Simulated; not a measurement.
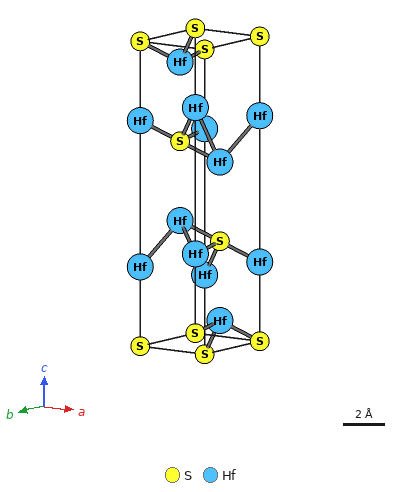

The input geometry (ball-and-stick view of the cell 3 times as large as that of the calculation, set on its symmetry axes, seen at an oblique angle). An atom can appear more than once, as a periodic image. Near neighbours in the periodic cell (some may lie outside the picture): S has 6 Hf at 2.33 Å; Hf has 3 Hf at 3.09 Å and 3 S at 2.33 Å.

# Hf$_{2}$S: geometry relaxation (part 1 of 3)

- system: Hf$_{2}$S (3 atoms in the cell)
- method: DFT, PBEsol, PAW with the program's default frozen-core files, scalar-relativistic, no spin polarisation

The structure was built on a prototype by a generator; it need not be a known phase. It belongs to a series of runs on one base structure; here: cell and atoms relaxed, PAW files.

## The input
```yaml
crystal:
  lattice:
    - [1.7394431835, -1.0042679902, 5.3342924294]
    - [0.0, 2.0085359805, 5.3342924294]
    - [-1.7394431835, -1.0042679902, 5.3342924294]
  atoms:
    - { symbol: S, position: [0.0, 0.0, 0.0] }
    - { symbol: Hf, position: [0.26, 0.26, 0.26] }
    - { symbol: Hf, position: [0.74, 0.74, 0.74] }
kpoints:
  mp_grid: { grid: [12, 12, 12] }
scf:
  occupations: { method: fermi_dirac, width: 0.05 }
hamiltonian:
  xc: pbesol
  pseudopotentials: { kind: paw }
output:
  forces: true
  stress: true
relax:
  f_tol: 0.005
  max_steps: 50
  cell: {}
```

Machine: 1 thread of Arm Neoverse V2, 24 GiB of memory available, shared host.

Launch command:
```bash
dft run input.yaml --threads 1 --pin off --max-ram 3072MiB --backend cpu --events-out ev --progress --plain --runs-dir out
```

## Output
```
basis.fft_grid_basis auto: the FFT boxes are laid along the combinations [[1, 0, -1], [0, 1, -1], [0, 0, 1]] of the cell's own vectors, 3.479, 3.479 and 5.700 Å long. The dense box has 24×24×40 points. Along the cell's own vectors, as sized, it would have 40×40×40, 2.78 times as many. Of the 12 symmetry operations that the crystal satisfies within crystal.symmetry.tolerance (time reversal apart; of a slab, those that keep its plane) the dense box along the cell's own vectors carries 12, and the one as laid loses 8 of those. basis.fft_grid_basis: typed keeps the cell's own vectors: state it where this run's energies or levels are differenced outside the engine with another run's, or held beside a run that keeps those vectors.
Engine: dft, aarch64-unknown-linux-gnu
Pseudopotentials: kind: paw
Pseudopotential: S, paw, valence charge 6, recommended cutoff 420 eV (normal), S.paw
Pseudopotential: Hf, paw, valence charge 26, recommended cutoff 420 eV (normal), Hf.paw
Functional definition: PBEsol
  exchange = pbesol_x
  correlation = pbesol_c
Crystal: 3 atoms, lattice volume = 55.910 Å³
Basis set: ecut = 420 eV, 1085 PW (Γ), FFT grids on a1−a3, a2−a3, a3, exchange–correlation on 48×48×80 points (8 copies of the dense FFT grid, shifted against one another)
Bands: 35, of which v1, the nominal top of the filled ones, is band 29 counted from 1 (28 counted from 0)
Symmetry: 12 space group operations
Space group: R-3m (ITA 166), of the structure as read, at distance tolerance 3.8e-5 Å
k-points: 189 of 1728
Non-local potential: S, projectors of the file, l = 0: 2, l = 1: 2, l = 2: 2
Non-local potential: Hf, projectors of the file, l = 0: 3, l = 1: 2, l = 2: 2, l = 3: 3
PAW form: soft (Blöchl's): semilocal exchange-correlation on the pseudo side does not see the compensation charge
PAW frozen core: S, regenerated for the run's functional, and the local potential with it (the file was generated under x = pbe(κ = 0.804, μ = 0.2195149727645171), c = pbe(β = 0.06672455060314922))
PAW frozen core: Hf, regenerated for the run's functional, and the local potential with it (the file was generated under x = pbe(κ = 0.804, μ = 0.2195149727645171), c = pbe(β = 0.06672455060314922))
PAW one-centre angular grid: S, 110 points (default); XC on 64 Gauss nodes
PAW one-centre angular grid: Hf, 590 points (default); XC on 64 Gauss nodes
Initial density: superposition of atomic densities (neutral atoms: chi_scale 0, normalization atom), corrected by the library's trained network
Initial wavefunctions: pseudopotential atomic-orbital guess
Functional: x = pbesol(κ = 0.804, μ = 0.12345679012345678), c = pbesol(β = 0.046)
SCF iter   1: F=—  HF=-32082.623443 eV  |F-HF|=—  |Δ(HF+E_count)|=         —  Δρ=5.72e-3  dr2=2.30e-2  ethr=1.77e-3  ⟨swp⟩=5.6  Hψ=24262  notcnv=0
preconditioner: auto → Kerker (q_TF=auto, 2.745 Å⁻¹)  [metal: Δε(μ)=0.027 eV  Ē_g=17.333 eV  σ=0.050 eV  W_gap=0.13  n_scr=22 (ndim 8)  ℏωp=36.5 eV  f_vac=0.000  D(μ)=0.90/eV (n_scr^D=2)]
SCF iter   2: F=—  HF=-32082.619516 eV  |F-HF|=—  |Δ(HF+E_count)|=   3.93e-3  Δρ=3.53e-3  dr2=9.12e-3  ethr=3.97e-5  ⟨swp⟩=2.8  Hψ=12232  notcnv=0  defer=2
SCF iter   3: F=—  HF=-32082.619346 eV  |F-HF|=—  |Δ(HF+E_count)|=   1.71e-4  Δρ=1.44e-3  dr2=2.01e-3  ethr=1.57e-5  ⟨swp⟩=2.0  Hψ=10242  notcnv=0  defer=2
SCF iter   4: F=—  HF=-32082.618034 eV  |F-HF|=—  |Δ(HF+E_count)|=   1.31e-3  Δρ=6.04e-4  dr2=3.44e-4  ethr=3.46e-6  ⟨swp⟩=2.0  Hψ=11995  notcnv=0  defer=2
SCF iter   5: F=—  HF=-32082.617998 eV  |F-HF|=—  |Δ(HF+E_count)|=   3.63e-5  Δρ=1.75e-4  dr2=1.76e-5  ethr=5.93e-7  ⟨swp⟩=2.0  Hψ=7357  notcnv=0  defer=2
SCF iter   6: F=—  HF=-32082.617993 eV  |F-HF|=—  |Δ(HF+E_count)|=   4.77e-6  Δρ=4.82e-5  dr2=1.81e-6  ethr=3.04e-8  ⟨swp⟩=2.0  Hψ=10284  notcnv=0  defer=2
SCF iter   7: F=—  HF=-32082.617993 eV  |F-HF|=—  |Δ(HF+E_count)|=   1.76e-8  Δρ=1.64e-5  dr2=2.19e-7  ethr=3.12e-9  ⟨swp⟩=2.0  Hψ=11983  notcnv=0  defer=2
SCF iter   8: F=-32082.617993 eV  HF=-32082.617993 eV  |F-HF|=1.69e-8  |Δ(HF+E_count)|=   1.43e-7  Δρ=4.60e-6  dr2=1.58e-8  ethr=1.72e-10  ⟨swp⟩=5.0  Hψ=26329  notcnv=0
SCF 1 converged in 8 iterations: F = -32082.617993 eV  dr2 = 1.58e-8
  greatest PAW one-centre occupation: 0.998 electrons in one spin orbital (limit 2), on the Hf atom at site 2 (counted from 0), in its partial waves of l = 3
relax step   1: F+E_penalty+E_count = -32082.61799269 eV  Δ(F+E_penalty+E_count) = +0.000e0 eV  max|allowed force component| = 4.057e0 eV/Å  Δτ_max = 0.0000 Å  P = +17.598 GPa  Ω = 55.910 Å³  (8 SCF iters, dr2 threshold 1.00e-7 eV, accepted)
Crystal: 3 atoms, lattice volume = 56.014 Å³
Initial density: handed on by an earlier stage of this run
Initial wavefunctions: those handed on with the density
iter 1 solved again at ethr=3.04e-3 eV; its pass at ethr=3.10e-3 eV (dr2=1.76e0 eV) is discarded
SCF iter   1: F=—  HF=-32084.009920 eV  |F-HF|=—  |Δ(HF+E_count)|=         —  Δρ=2.89e-2  dr2=1.77e0  ethr=3.04e-3  ⟨swp⟩=1.0  Hψ=37458  notcnv=0
preconditioner: auto → Kerker (q_TF=auto, 2.744 Å⁻¹)  [metal: Δε(μ)=0.017 eV  Ē_g=17.167 eV  σ=0.050 eV  W_gap=0.09  n_scr=22 (ndim 8)  ℏωp=36.5 eV  f_vac=0.000  D(μ)=1.63/eV (n_scr^D=14)]
SCF iter   2: F=—  HF=-32083.780932 eV  |F-HF|=—  |Δ(HF+E_count)|=   2.29e-1  Δρ=1.79e-2  dr2=8.23e-1  ethr=3.04e-3  ⟨swp⟩=2.0  Hψ=7698  notcnv=0
SCF iter   3: F=—  HF=-32083.579243 eV  |F-HF|=—  |Δ(HF+E_count)|=   2.02e-1  Δρ=3.20e-3  dr2=1.36e-2  ethr=1.42e-3  ⟨swp⟩=3.0  Hψ=10392  notcnv=0  defer=117
SCF iter   4: F=—  HF=-32083.576558 eV  |F-HF|=—  |Δ(HF+E_count)|=   2.68e-3  Δρ=1.27e-3  dr2=9.00e-4  ethr=2.35e-5  ⟨swp⟩=2.0  Hψ=11594  notcnv=0  defer=117
SCF iter   5: F=—  HF=-32083.575928 eV  |F-HF|=—  |Δ(HF+E_count)|=   6.30e-4  Δρ=6.86e-4  dr2=3.43e-4  ethr=1.55e-6  ⟨swp⟩=2.0  Hψ=11992  notcnv=0  defer=117
SCF iter   6: F=—  HF=-32083.575734 eV  |F-HF|=—  |Δ(HF+E_count)|=   1.95e-4  Δρ=2.73e-4  dr2=6.29e-5  ethr=5.91e-7  ⟨swp⟩=2.0  Hψ=10282  notcnv=0  defer=117
SCF iter   7: F=—  HF=-32083.575717 eV  |F-HF|=—  |Δ(HF+E_count)|=   1.66e-5  Δρ=7.41e-5  dr2=4.31e-6  ethr=1.08e-7  ⟨swp⟩=3.0  Hψ=11720  notcnv=0  defer=117
SCF iter   8: F=-32083.575716 eV  HF=-32083.575716 eV  |F-HF|=1.97e-7  |Δ(HF+E_count)|=   1.08e-6  Δρ=1.87e-5  dr2=2.25e-7  ethr=5.17e-10  ⟨swp⟩=4.0  Hψ=29847  notcnv=0
SCF 2 converged in 8 iterations: F = -32083.575716 eV  dr2 = 2.25e-7
relax step   2: F+E_penalty+E_count = -32083.57571583 eV  Δ(F+E_penalty+E_count) = -9.577e-1 eV  max|allowed force component| = 8.294e-1 eV/Å  Δτ_max = 0.1945 Å  P = +3.858 GPa  Ω = 56.014 Å³  energy of the carried Pulay correction = -3.768e-5 eV  (8 SCF iters, dr2 threshold 3.00e-7 eV, accepted)
Crystal: 3 atoms, lattice volume = 56.668 Å³
Basis set: ecut = 420 eV, 1091 PW (Γ), FFT grids on a1−a3, a2−a3, a3, exchange–correlation on 48×48×80 points (8 copies of the dense FFT grid, shifted against one another)
iter 1 solved again at ethr=1.77e-4 eV; its pass at ethr=3.10e-3 eV (dr2=1.03e-1 eV) is discarded
SCF iter   1: F=—  HF=-32083.658476 eV  |F-HF|=—  |Δ(HF+E_count)|=         —  Δρ=6.85e-3  dr2=1.02e-1  ethr=1.77e-4  ⟨swp⟩=1.1  Hψ=32654  notcnv=0
preconditioner: auto → Kerker (q_TF=auto, 2.739 Å⁻¹)  [metal: Δε(μ)=0.021 eV  Ē_g=17.178 eV  σ=0.050 eV  W_gap=0.11  n_scr=22 (ndim 8)  ℏωp=36.2 eV  f_vac=0.000  D(μ)=1.66/eV (n_scr^D=14)]
SCF iter   2: F=—  HF=-32083.645501 eV  |F-HF|=—  |Δ(HF+E_count)|=   1.30e-2  Δρ=4.32e-3  dr2=4.90e-2  ethr=1.76e-4  ⟨swp⟩=2.0  Hψ=7592  notcnv=0
SCF iter   3: F=—  HF=-32083.633650 eV  |F-HF|=—  |Δ(HF+E_count)|=   1.19e-2  Δρ=8.09e-4  dr2=8.57e-4  ethr=8.45e-5  ⟨swp⟩=2.2  Hψ=8888  notcnv=0
SCF iter   4: F=—  HF=-32083.633321 eV  |F-HF|=—  |Δ(HF+E_count)|=   3.29e-4  Δρ=6.53e-4  dr2=2.39e-4  ethr=1.48e-6  ⟨swp⟩=2.0  Hψ=12515  notcnv=0
SCF iter   5: F=—  HF=-32083.633152 eV  |F-HF|=—  |Δ(HF+E_count)|=   1.70e-4  Δρ=2.55e-4  dr2=4.24e-5  ethr=4.12e-7  ⟨swp⟩=2.0  Hψ=11267  notcnv=0
SCF iter   6: F=—  HF=-32083.633144 eV  |F-HF|=—  |Δ(HF+E_count)|=   7.22e-6  Δρ=6.56e-5  dr2=3.65e-6  ethr=7.31e-8  ⟨swp⟩=2.0  Hψ=12069  notcnv=0
SCF iter   7: F=-32083.633143 eV  HF=-32083.633144 eV  |F-HF|=1.06e-7  |Δ(HF+E_count)|=   8.90e-7  Δρ=1.71e-5  dr2=2.27e-7  ethr=5.17e-10  ⟨swp⟩=3.4  Hψ=26084  notcnv=0
SCF 3 converged in 7 iterations: F = -32083.633143 eV  dr2 = 2.27e-7
relax step   3: F+E_penalty+E_count = -32083.63314349 eV  Δ(F+E_penalty+E_count) = -5.743e-2 eV  max|allowed force component| = 1.657e-1 eV/Å  Δτ_max = 0.0456 Å  P = +0.882 GPa  Ω = 56.668 Å³  energy of the carried Pulay correction = -2.725e-4 eV  (7 SCF iters, dr2 threshold 3.00e-7 eV, accepted)
Crystal: 3 atoms, lattice volume = 57.091 Å³
Basis set: ecut = 420 eV, 1111 PW (Γ), FFT grids on a1−a3, a2−a3, a3, exchange–correlation on 48×48×80 points (8 copies of the dense FFT grid, shifted against one another)
iter 1 solved again at ethr=5.88e-5 eV; its pass at ethr=3.10e-3 eV (dr2=3.41e-2 eV) is discarded
SCF iter   1: F=—  HF=-32083.656285 eV  |F-HF|=—  |Δ(HF+E_count)|=         —  Δρ=4.04e-3  dr2=3.41e-2  ethr=5.88e-5  ⟨swp⟩=1.1  Hψ=32556  notcnv=0
preconditioner: auto → Kerker (q_TF=auto, 2.735 Å⁻¹)  [metal: Δε(μ)=0.010 eV  Ē_g=17.154 eV  σ=0.050 eV  W_gap=0.05  n_scr=22 (ndim 8)  ℏωp=36.1 eV  f_vac=0.000  D(μ)=2.01/eV (n_scr^D=16)]
SCF iter   2: F=—  HF=-32083.651951 eV  |F-HF|=—  |Δ(HF+E_count)|=   4.33e-3  Δρ=2.61e-3  dr2=1.69e-2  ethr=5.88e-5  ⟨swp⟩=1.1  Hψ=6627  notcnv=0
SCF iter   3: F=—  HF=-32083.647673 eV  |F-HF|=—  |Δ(HF+E_count)|=   4.28e-3  Δρ=4.53e-4  dr2=2.64e-4  ethr=2.91e-5  ⟨swp⟩=2.1  Hψ=10731  notcnv=0
SCF iter   4: F=—  HF=-32083.647632 eV  |F-HF|=—  |Δ(HF+E_count)|=   4.18e-5  Δρ=3.17e-4  dr2=4.79e-5  ethr=4.55e-7  ⟨swp⟩=2.0  Hψ=11740  notcnv=0
SCF iter   5: F=—  HF=-32083.647587 eV  |F-HF|=—  |Δ(HF+E_count)|=   4.43e-5  Δρ=1.19e-4  dr2=9.20e-6  ethr=8.26e-8  ⟨swp⟩=2.0  Hψ=12118  notcnv=0
SCF iter   6: F=—  HF=-32083.647585 eV  |F-HF|=—  |Δ(HF+E_count)|=   2.04e-6  Δρ=3.31e-5  dr2=1.09e-6  ethr=1.59e-8  ⟨swp⟩=2.6  Hψ=11678  notcnv=0
SCF iter   7: F=-32083.647585 eV  HF=-32083.647585 eV  |F-HF|=2.63e-8  |Δ(HF+E_count)|=   2.65e-7  Δρ=9.95e-6  dr2=7.03e-8  ethr=5.17e-10  ⟨swp⟩=4.7  Hψ=24312  notcnv=0
SCF 4 converged in 7 iterations: F = -32083.647585 eV  dr2 = 7.03e-8
relax step   4: F+E_penalty+E_count = -32083.64758497 eV  Δ(F+E_penalty+E_count) = -1.444e-2 eV  max|allowed force component| = 3.939e-2 eV/Å  Δτ_max = 0.0203 Å  P = -0.449 GPa  Ω = 57.091 Å³  energy of the carried Pulay correction = -4.227e-4 eV  (7 SCF iters, dr2 threshold 3.00e-7 eV, accepted)
Crystal: 3 atoms, lattice volume = 56.004 Å³
Basis set: ecut = 420 eV, 1093 PW (Γ), FFT grids on a1−a3, a2−a3, a3, exchange–correlation on 48×48×80 points (8 copies of the dense FFT grid, shifted against one another)
iter 1 solved again at ethr=2.33e-4 eV; its pass at ethr=3.10e-3 eV (dr2=1.35e-1 eV) is discarded
SCF iter   1: F=—  HF=-32083.691120 eV  |F-HF|=—  |Δ(HF+E_count)|=         —  Δρ=7.55e-3  dr2=1.37e-1  ethr=2.33e-4  ⟨swp⟩=1.6  Hψ=34955  notcnv=0
preconditioner: auto → Kerker (q_TF=auto, 2.744 Å⁻¹)  [metal: Δε(μ)=0.005 eV  Ē_g=17.122 eV  σ=0.050 eV  W_gap=0.03  n_scr=22 (ndim 8)  ℏωp=36.5 eV  f_vac=0.000  D(μ)=2.24/eV (n_scr^D=22)]
SCF iter   2: F=—  HF=-32083.674831 eV  |F-HF|=—  |Δ(HF+E_count)|=   1.63e-2  Δρ=4.97e-3  dr2=6.76e-2  ethr=2.33e-4  ⟨swp⟩=2.0  Hψ=7670  notcnv=0
SCF iter   3: F=—  HF=-32083.659414 eV  |F-HF|=—  |Δ(HF+E_count)|=   1.54e-2  Δρ=1.39e-3  dr2=2.77e-3  ethr=1.17e-4  ⟨swp⟩=3.4  Hψ=10845  notcnv=0  defer=3
SCF iter   4: F=—  HF=-32083.657593 eV  |F-HF|=—  |Δ(HF+E_count)|=   1.82e-3  Δρ=9.28e-4  dr2=5.14e-4  ethr=4.77e-6  ⟨swp⟩=2.1  Hψ=12905  notcnv=0  defer=1
SCF iter   5: F=—  HF=-32083.657500 eV  |F-HF|=—  |Δ(HF+E_count)|=   9.29e-5  Δρ=2.98e-4  dr2=5.37e-5  ethr=8.85e-7  ⟨swp⟩=2.0  Hψ=7803  notcnv=0  defer=1
SCF iter   6: F=—  HF=-32083.657475 eV  |F-HF|=—  |Δ(HF+E_count)|=   2.55e-5  Δρ=7.26e-5  dr2=3.71e-6  ethr=9.25e-8  ⟨swp⟩=2.0  Hψ=11571  notcnv=0  defer=1
SCF iter   7: F=—  HF=-32083.657474 eV  |F-HF|=—  |Δ(HF+E_count)|=   6.98e-7  Δρ=2.31e-5  dr2=3.37e-7  ethr=6.39e-9  ⟨swp⟩=2.1  Hψ=11944  notcnv=0  defer=1
SCF iter   8: F=-32083.657474 eV  HF=-32083.657474 eV  |F-HF|=1.52e-8  |Δ(HF+E_count)|=   2.10e-7  Δρ=8.02e-6  dr2=2.81e-8  ethr=5.17e-10  ⟨swp⟩=5.0  Hψ=27710  notcnv=0
SCF 5 converged in 8 iterations: F = -32083.657474 eV  dr2 = 2.81e-8
relax step   5: F+E_penalty+E_count = -32083.65747395 eV  Δ(F+E_penalty+E_count) = -9.889e-3 eV  max|allowed force component| = 3.680e-2 eV/Å  Δτ_max = 0.0399 Å  P = +1.899 GPa  Ω = 56.004 Å³  energy of the carried Pulay correction = -3.401e-5 eV  (8 SCF iters, dr2 threshold 3.00e-7 eV, accepted)
Crystal: 3 atoms, lattice volume = 56.108 Å³
Basis set: ecut = 420 eV, 1117 PW (Γ), FFT grids on a1−a3, a2−a3, a3, exchange–correlation on 48×48×80 points (8 copies of the dense FFT grid, shifted against one another)
iter 1 solved again at ethr=2.13e-4 eV; its pass at ethr=3.10e-3 eV (dr2=1.24e-1 eV) is discarded
```

Run time: the run behind this (3 atoms in its input) took 3.9 min of wall time on one thread of Arm Neoverse V2. The machine was shared with other jobs. The program was a development build.
